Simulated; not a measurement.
# Gap against strain: armchair BAs nanoribbon (N = 8, H edges)

Set-up. Plane waves with PAW datasets, PBE, Fermi-Dirac smearing of 0.05 eV, no spin-orbit coupling. The period is scaled from its relaxed value of 5.874 Å and the atoms relax, within the symmetry of the start, at each strain ε (in %); gaps, in eV, are read on a band path.

| period (Å) | energy (eV a cell) | place of the conduction minimum (Γ = 0, Z = 1) | ε | gap |
| --- | --- | --- | --- | --- |
| 5.639 | +0.402 | 0.00 | −4 | 0.8932 |
| 5.756 | +0.098 | 0.00 | −2 | 0.8687 |
| 5.874 | 0.000 | 0.00 | 0 | 0.8591 |
| 6.109 | +0.366 | 0.00 | 4 | 0.8771 |
| 6.226 | +0.803 | 0.00 | 6 | 0.9012 |

One run is withheld: period (Å) = 5.991, with ε = 2. Fit a straight line gap = a + b × ε to the 5 rows shown and predict it.

**Fit.** The means are 0.8 for ε and 0.8799 for gap. The sum of products of deviations is 0.08565 and the sum of squares in ε is 68.8, so b = 0.08565 / 68.8 = 0.001245 and a = 0.8799 − (0.001245) × 0.8 = 0.8789. The residuals' standard deviation, with 3 degrees of freedom, is σ = 0.019.

**Prediction.** gap = 0.8789 + (0.001245) × 2 = 0.8814. The run gave 0.8626, so the prediction less the run is +0.019. The standard error of a prediction there, σ√(1 + 1/5 + (2 − 0.8)²/68.8), is 0.021, and the miss is 0.89 times that, for a point between the fitted rows. With so few rows σ is itself uncertain. The slope is only 0.5 times its own standard error, so the line says little more than the mean does.

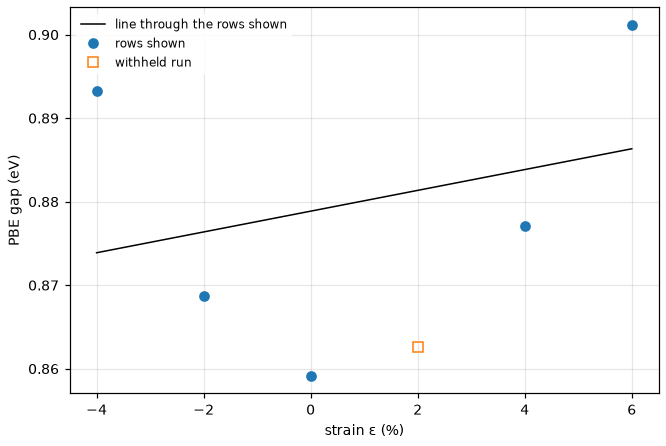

The fitted line, the rows shown and the withheld run.

The gap does not move one way: it turns somewhere between ε = -2 and 2 %, and the true extreme can lie between the rows, beyond the values shown.

Caveats: Kohn-Sham gaps of a wire among periodic images, which in a check on one flat ribbon (7 Å apart) lowered the gap by 0.2 eV and flattened the slope; the slope b × 100 is a mean deformation potential of the gap, in eV per unit strain. Between neighbouring runs it lies between −1.2 and 1.2 eV, so a bend, a kink or scatter between runs makes one line a rough account. The unstrained row comes from a denser mesh than the others, which shifts its energy a little. Series of this kind are told only where this holds: a gap at every strain (compound wires with polar facets were set aside first). 88 of 101 did.

Measured cost of this study's runs, whether or not they are used above (PBE, B2As2H, 20 atoms, cutoff 420 eV), all on 4 threads of Arm Neoverse V1, shared host:

| run | k-mesh | runs | wall time |
| --- | --- | --- | --- |
| cell relaxation | 1×1×14 | 1 | 77 s |
| SCF, bands and DOS | 1×1×14 | 1 | 3.6 min |
| relaxation of atoms and bands | 1×1×11 | 3 | 3.7 to 4.1 min each |
| relaxation of atoms and bands | 1×1×10 | 2 | 3.9 to 4.1 min each |
